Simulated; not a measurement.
C$_{2}$H$_{4}$OSi: several calculations on one system

**1. Relaxation**

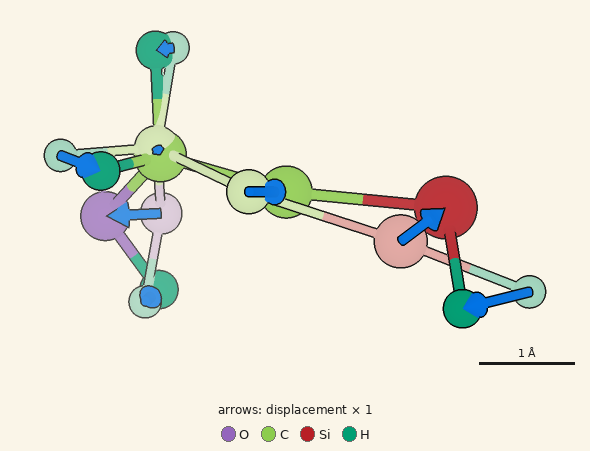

This is a relaxation of C$_{2}$H$_{4}$OSi. The starting structure is drawn faded, the final one solid; blue arrows show the displacements, at their true length. The two geometries are superimposed by the best rigid fit.

The picture is a ball-and-stick view, seen from a free direction.

The run was meant to prepare an end point of a later path (torsion) calculation, from a guessed geometry; whether the relaxed structure still is that end point isn't judged here.

The calculation used an electronic-structure code, RKS PBE/def2-SVP.

Input
```yaml
crystal:
  periodic: [false, false, false]
  atoms:
    - { symbol: O, position_ang: [0.3414, 0.95876, -1.14686] }
    - { symbol: C, position_ang: [0.19146, 0.92668, 0.26661] }
    - { symbol: C, position_ang: [-0.42277, -0.32322, 0.84176] }
    - { symbol: Si, position_ang: [-0.17927, -1.92123, 0.31478] }
    - { symbol: H, position_ang: [-0.53385, 0.84353, -1.53149] }
    - { symbol: H, position_ang: [-0.4314, 1.77547, 0.58814] }
    - { symbol: H, position_ang: [1.2016, 1.0842, 0.65941] }
    - { symbol: H, position_ang: [-0.16716, -3.34419, 0.00765] }
basis:
  gaussian: { orbitals: def2-SVP }
hamiltonian:
  xc: pbe
relax:
  f_tol: 0.015
  max_steps: 40
```

Command:
```bash
dft run input.yaml --threads 1 --pin off --max-ram 2048MiB --backend cpu --events-out ev --progress --plain --runs-dir out
```

Question: What did the optimiser do to the structure, and how much energy did it gain?

Answer: The largest move after the best rigid fit is that of H8, 1.03 Å. By element the largest moves are H 1.03 Å, C 0.79 Å, Si 0.67 Å, O 0.59 Å. Some distances before and after: C2–C3 1.507 → 1.439 Å, Si4–H8 1.456 → 1.518 Å, C2–H6 1.101 → 1.130 Å, C2–H7 1.095 → 1.120 Å. Bond angles that change, for instance: C3–Si4–H8 170.2° → 104.0°, C2–C3–Si4 127.1° → 164.3°, H6–C2–H7 107.8° → 102.7°. Among other motions, groups turn about O1–C2 by about 45°, C2–C3 by about 40°. Over 12 accepted moves (16 points after the start) the energy falls by 0.944 eV. The largest force component goes from 2.2 to 0.0047 eV/Å. The line search rejected the trial steps at points 7, 11, 13, 15 of the run, counted from 0.

**2. Relaxation**

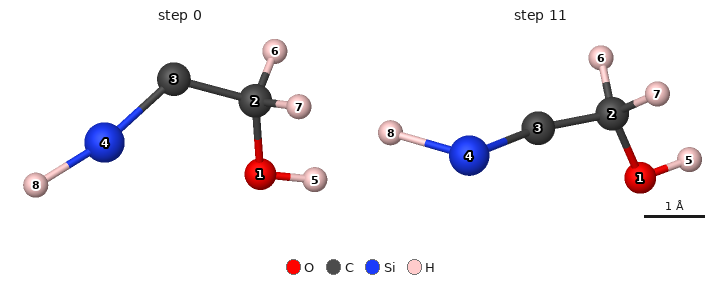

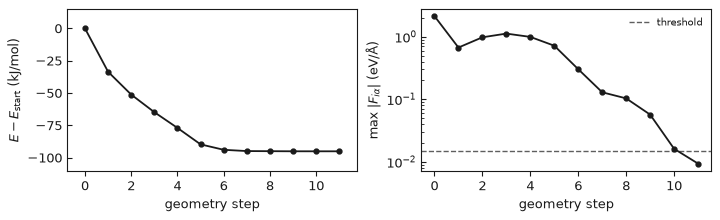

First and last geometry of a relaxation of C2H4OSi, with the history of the run. The picture is a ball-and-stick view, seen at a tilt.

The run was meant to prepare an end point of a later path (torsion) calculation, from a guessed geometry; whether the relaxed structure still is that end point isn't judged here.

Method: RKS PBE/def2-SVP. Set-up: no spin polarisation; force threshold 0.015 eV/Å; at most 40 steps.

What do the curves and the structures tell?

Answer. It converged. The atom that moves furthest after the best rigid fit is H8 (1.03 Å). Largest moves by element: H 1.03 Å, C 0.84 Å, Si 0.70 Å, O 0.35 Å. Near-neighbour distances that change, for instance: C2–C3 1.507 → 1.441 Å, Si4–H8 1.456 → 1.518 Å, C2–H6 1.101 → 1.128 Å, O1–H5 0.963 → 0.976 Å. Bond angles that change, for instance: C3–Si4–H8 170.2° → 103.3°, C2–C3–Si4 127.1° → 163.7°, O1–C2–H7 104.8° → 112.6°. Among other motions, groups turn about C2–C3 by about 50°. Over 11 geometry steps the energy falls by 95.0 kJ/mol. Largest force component: 2.1 eV/Å at the start, 0.0094 eV/Å at the end. The run took 57 s on 1 thread of Intel(R) Xeon(R) Processor @ 2.50GHz (Skylake/Cascade Lake), with other jobs on the host, peak memory 0.15 GiB.

```
step  E − E(0), kJ/mol  largest force component, eV/Å
   0              0.00                         2.1388
   1            -33.53                         0.6727
   2            -51.18                         0.9813
   3            -64.77                         1.1241
   4            -76.94                         0.9953
   5            -89.66                         0.7197
   6            -93.86                         0.3030
   7            -94.84                         0.1296
   8            -94.93                         0.1035
   9            -95.01                         0.0570
  10            -95.02                         0.0162
  11            -95.03                         0.0094
```

**3. Path**

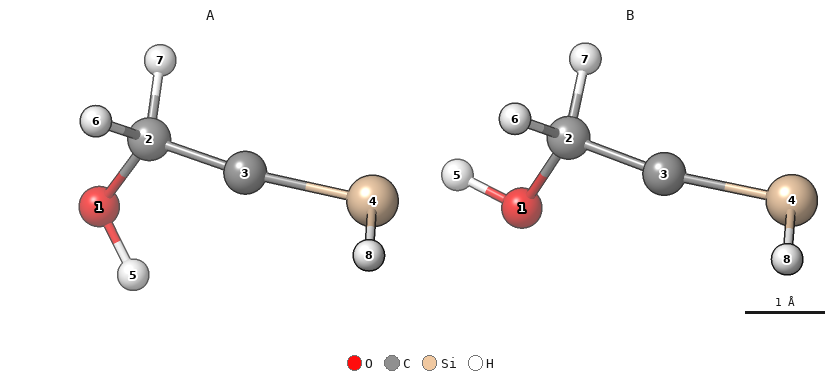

The two relaxed end points of a path for C2H4OSi. A ball-and-stick model, seen from a free direction.

Computed with RKS PBE/def2-SVP.

Input file:
```yaml
crystal:
  periodic: [false, false, false]
  atoms:
    - { symbol: O, position_ang: [0.06613, 1.501921, -1.077128] }
    - { symbol: C, position_ang: [0.157174, 0.87572, 0.187756] }
    - { symbol: C, position_ang: [0.080309, -0.558878, 0.266433] }
    - { symbol: Si, position_ang: [0.43562, -2.21567, 0.238334] }
    - { symbol: H, position_ang: [-0.246527, 0.81253, -1.694171] }
    - { symbol: H, position_ang: [-0.669981, 1.227129, 0.873198] }
    - { symbol: H, position_ang: [1.079979, 1.241135, 0.707235] }
    - { symbol: H, position_ang: [-0.902693, -2.883888, 0.498343] }
basis:
  gaussian: { orbitals: def2-SVP }
hamiltonian:
  xc: pbe
neb:
  order_check: false
  images: 5
  f_tol: 0.05
  max_iterations: 60
  initial_path: idpp
  final_atoms:
    - { symbol: O, position_ang: [-0.03550604, 1.09209182, -1.33449908] }
    - { symbol: C, position_ang: [0.08762605, 0.7008398, 0.02013792] }
    - { symbol: C, position_ang: [0.04906113, -0.71913477, 0.26196162] }
    - { symbol: Si, position_ang: [0.47618101, -2.34297333, 0.46832983] }
    - { symbol: H, position_ang: [-0.01897186, 2.06746694, -1.35045497] }
    - { symbol: H, position_ang: [-0.73501347, 1.12433227, 0.66580974] }
    - { symbol: H, position_ang: [1.026381, 1.09522088, 0.50056937] }
    - { symbol: H, position_ang: [-0.8497468, -3.01784462, 0.76814556] }
```

Run as
```bash
dft run input.yaml --threads 1 --pin off --max-ram 2048MiB --backend cpu --events-out ev --progress --plain --runs-dir out
```

**Predict the minimum-energy path and its barrier.**

The energy climbs by 15.4 kJ/mol to image 4 and then falls by 3.8 kJ/mol, so the end point sits at +11.6 kJ/mol. The motion is a rotation about the O1–C2 bond by about 165°. No bond forms or breaks between the ends. Among the angles between lasting bonds that change up to the highest image: C3–C2–H7 110.1° → 106.8°, C3–C2–H6 103.8° → 106.8°. The band converged in 5 iterations. The largest component of the band force went from 0.82 to 0.038 eV/Å. The climbing image converged on the top of the path. Its vibrational analysis gives one imaginary mode (289i cm⁻¹), as a transition state must have.

Energies of the converged images:

```csv
image,path (Å),E (kJ/mol)
0,0.00,0.0
1,0.35,1.6
2,0.70,6.1
3,1.05,12.3
4,1.40,15.4
5,1.73,13.2
6,2.06,11.6
```

The geometry at the top of the path:

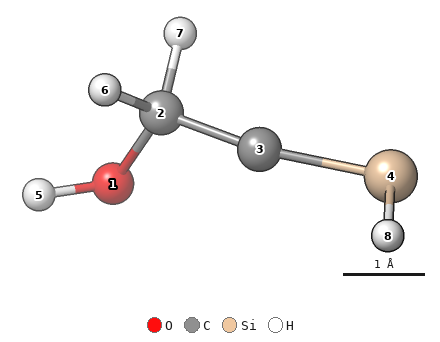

Cost: 2 min on 1 thread of Intel(R) Xeon(R) Processor @ 2.50GHz (Skylake/Cascade Lake), with other jobs on the host, peak memory 0.15 GiB.
